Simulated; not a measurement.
**C₂H₆Al (doublet): density, localisation and related maps**

Input

```
crystal:
  periodic: [false, false, false]
  atoms:
    - { symbol: C, position_ang: [-0.837, 0.7086, -1.5647] }
    - { symbol: Al, position_ang: [0.1943, 0.6406, 0.0893] }
    - { symbol: C, position_ang: [0.6097, -1.1324, 0.8552] }
    - { symbol: H, position_ang: [-0.43973, 1.9211, 0.66369] }
    - { symbol: H, position_ang: [-1.0304, 1.811, -1.869] }
    - { symbol: H, position_ang: [0.7061, 1.9943, 0.8021] }
    - { symbol: H, position_ang: [0.2302, -1.9314, 0.2418] }
    - { symbol: H, position_ang: [1.783, -1.2383, 0.9007] }
    - { symbol: H, position_ang: [0.2304, -1.1849, 1.9374] }
magnetization:
  spin_polarized: true
  initial_magnetization: 1
basis:
  gaussian: { orbitals: cc-pVDZ }
hamiltonian:
  xc: pbe0
  dispersion: d4
relax:
  f_tol: 0.02
  max_steps: 50
output:
  orbitals: {}
```

Run with:

```sh
dft run input.yaml --threads 2 --pin off --max-ram 3072MiB --backend cpu --events-out ev --progress --plain --runs-dir out
```

The fields are those of the relaxed geometry.

⟨S²⟩ = 1.04, above the pure value of 0.75; at this geometry the atoms fall into two loosely joined parts.

These are results of UKS PBE0-D4/cc-pVDZ, not measurements.

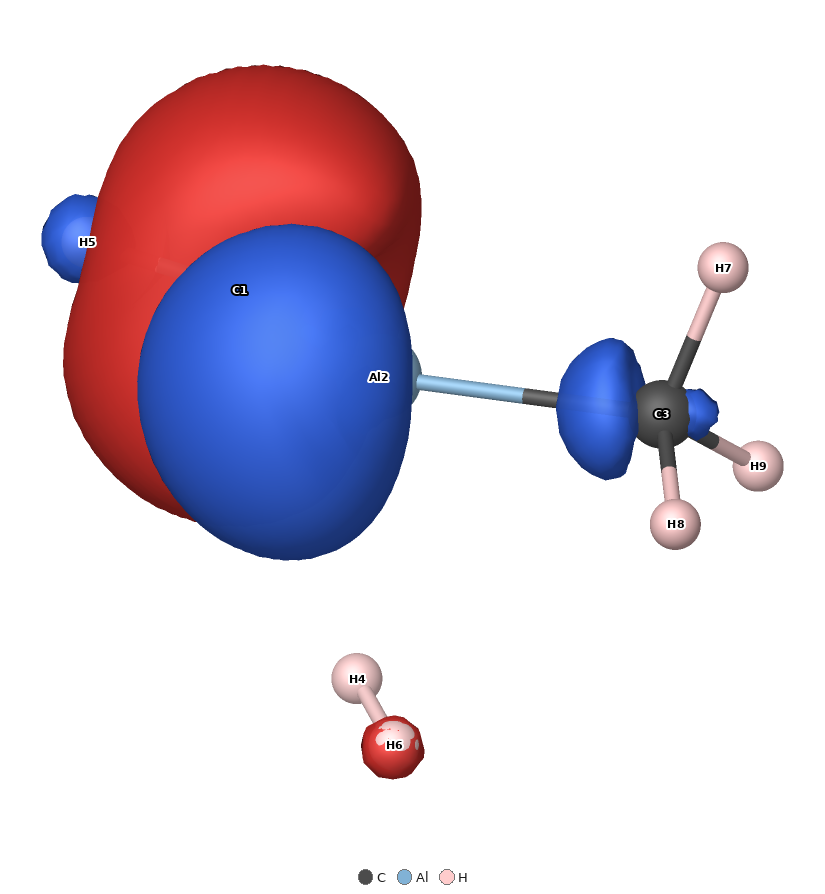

Figure 1. Isosurfaces of the spin density at +0.03 (red) and −0.03 e/Å³ (blue), seen at a tilt.

**Where is the unpaired spin?**

The unpaired spin (1 electron) lies mostly on C1 (about 1.2), in electrons by Hirshfeld's partition, with opposite, polarisation-induced spin on Al2 and C3.

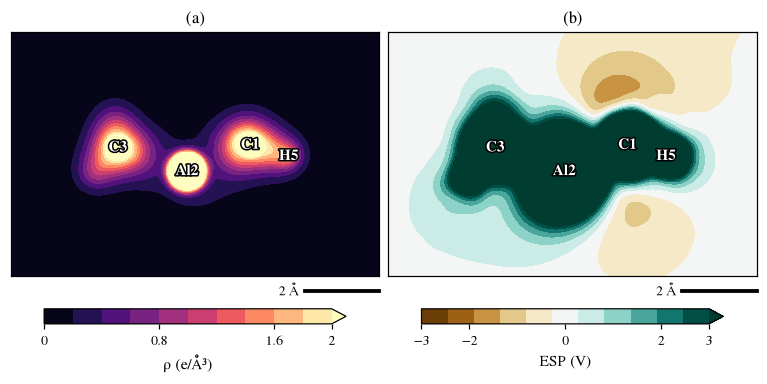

Figure 2. (a) total electron density; (b) molecular electrostatic potential on the plane of atoms C1, Al2 and C3.

**What do the fields say about this system?**

The section cuts through C, Al and H sites. C–Al (1.85 Å): ρ is about 0.71 e/Å³ halfway. C–Al (1.97 Å): the density is about 0.67 e/Å³ at the midpoint. C–H (1.10 Å): ρ is about 1.9 e/Å³ halfway. In this plane, outside the dense part of the molecule, the potential is most negative (−1.7 V) near C1.

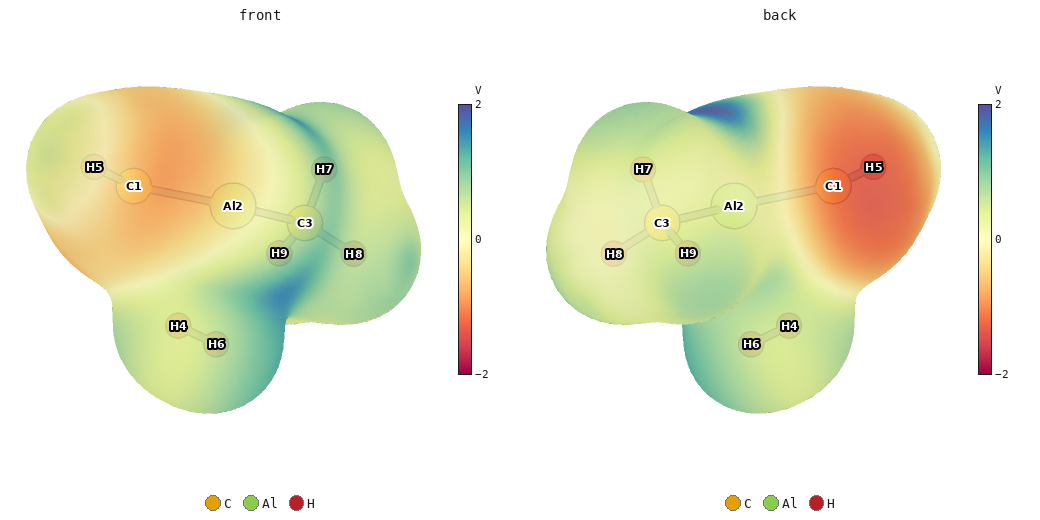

Figure 3. The electrostatic potential painted on the density surface at 0.002 e/bohr³, seen from the front and from behind; red is negative and blue positive.

**Where is the surface potential most negative and most positive?**

The most negative region (about −1.4 V) lies over C1, the most positive (about +1.8 V) over Al2.

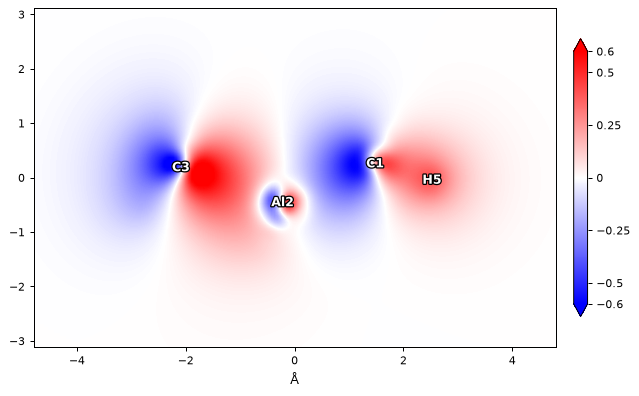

Figure 4. The HOMO−1 (β) on the plane of atoms C1, Al2 and C3 (values in Å⁻³ᐟ²; the overall sign is arbitrary).

**What is the character of this orbital?**

Its weight (Hirshfeld) is mainly on C3 (about 35 %), C1 (about 25 %), Al2 (about 20 %) and H5 (about 5 %). Its energy is −8.69 eV.

The PBE0-D4/cc-pVDZ relaxation behind this (9 atoms in its input) took 52 s (wall time) on 2 threads of Intel Xeon Platinum 8488C (Sapphire Rapids), with a peak memory of 0.22 GiB. The host was shared with other jobs. The program was a development build.
